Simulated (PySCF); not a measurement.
# BH₃O₃···CH₄N₂O (SMILES OB(O)O.NC(N)=O): what the fields show

Input

```
{"job": {"kind": "inter", "xc": "PBE0", "basis": "def2-SVPD", "disp": "d3bj", "pairs": false}, "charge": 0, "multiplicity": 1, "parts": [{"atoms": "0-6", "charge": 0, "multiplicity": 1}, {"atoms": "7-14", "charge": 0, "multiplicity": 1}]}
O     -1.375743    -0.579638    -0.647970
B     -0.155395     0.014134    -0.481335
O      0.965898    -0.668711    -0.824355
O     -0.018071     1.286300    -0.016154
H     -2.115744    -0.005011    -0.430206
H      0.774411    -1.554888    -1.128746
H     -0.879137     1.662019     0.226203
N     -1.330681     3.120794    -1.895726
C     -2.533517     2.747658    -1.396762
N     -3.623412     3.197282    -2.078308
O     -2.644031     2.049189    -0.398004
H     -0.512918     2.669214    -1.507358
H     -1.253884     3.541327    -2.804101
H     -4.518717     3.070117    -1.639283
H     -3.541572     3.923873    -2.766553
```

Command:

```sh
OMP_NUM_THREADS=1 python cluster_run.py task.json out
```

Geometry: GFN2-xTB.

Method: PBE0-D3(BJ)/def2-SVPD, SCF density, gas phase in PySCF.

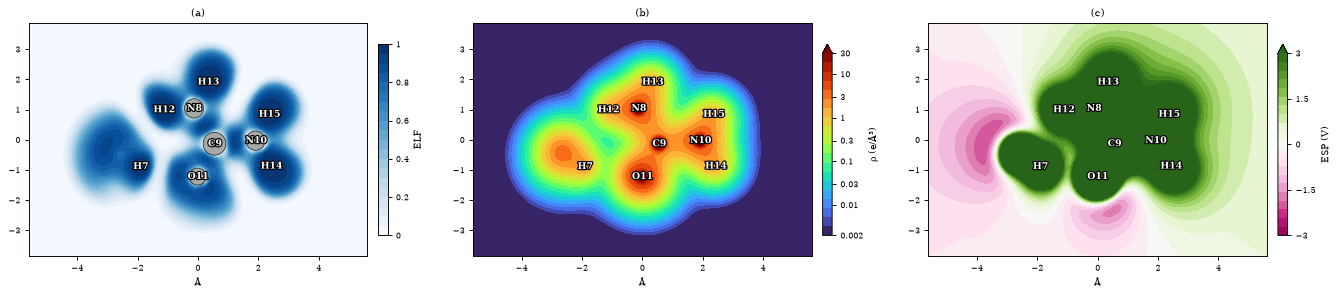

Figure 1. (a) electron localisation function; (b) electron density; (c) molecular electrostatic potential on the plane of atoms N8, C9 and O11. Grey discs cover the atomic cores in the ELF map.

**Interpret the plot.**

The plane passes through H, N, C and O nuclei. O11···H7 (1.91 Å): the density falls to about 0.2 e/Å³ on the way; the ELF dips to about 0.10 between them (a closed-shell contact with the geometry of a hydrogen bond). C–O (1.22 Å): ρ at the midpoint is about 3.2 e/Å³; the ELF peaks at about 0.85 between the atoms: a short, multiple covalent bond. C–N (1.35 Å): ρ is about 2.4 e/Å³ halfway; the ELF peaks at about 0.95 between the atoms: a covalent bond. N–H (1.00 Å): the density is about 2.9 e/Å³ at the midpoint; the ELF climbs to about 1 towards the hydrogen, as it does in any bond to H (a covalent bond by its length). The ELF also peaks beside O11 and O4, away from the bonds: lone-pair regions. Outside the dense part of the complex the potential is most negative (−2.1 V) near O4, which lies off the plane.

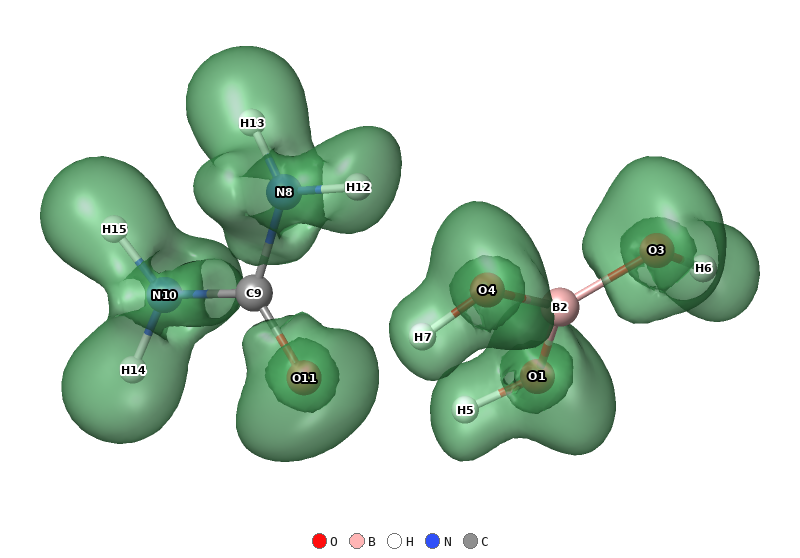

Figure 2. Isosurface of the ELF at 0.75 (green), seen at a tilt. Core shells and regions of very low density are left out.

**What do the ELF domains correspond to?**

At this value the surface marks out one region on O in which the atom's valence shell and bonds are merged, two joined regions spread over several atoms (H, N), in which their bonds and any lone pairs are merged and three joined regions spread over several atoms (H, O), in which their bonds and any lone pairs are merged.

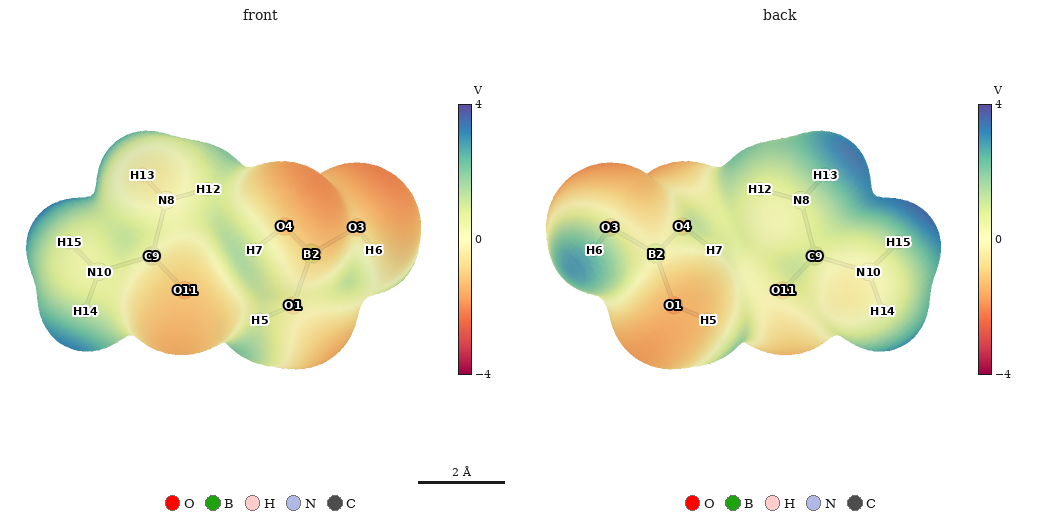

Figure 3. The electrostatic potential painted on the density surface at 0.004 e/bohr³, seen from the front and from behind; the colour scale runs from red (negative) to blue (positive).

**Describe the electrostatic potential map.**

The most negative region (about −2.0 V, or −46 kcal/mol for a unit charge) lies over O3, the most positive (about +3.4 V, or +78 kcal/mol for a unit charge) over H13 and H15. O3 is a likely acceptor of a hydrogen bond.

**What dipole moment does the calculation give?**

Its dipole moment is 5.89 D.

Timing: the PySCF run behind this (15 atoms in its input) took 52 s on one thread of Arm Neoverse V2, with a peak memory of 0.68 GiB. The host was shared with other jobs.
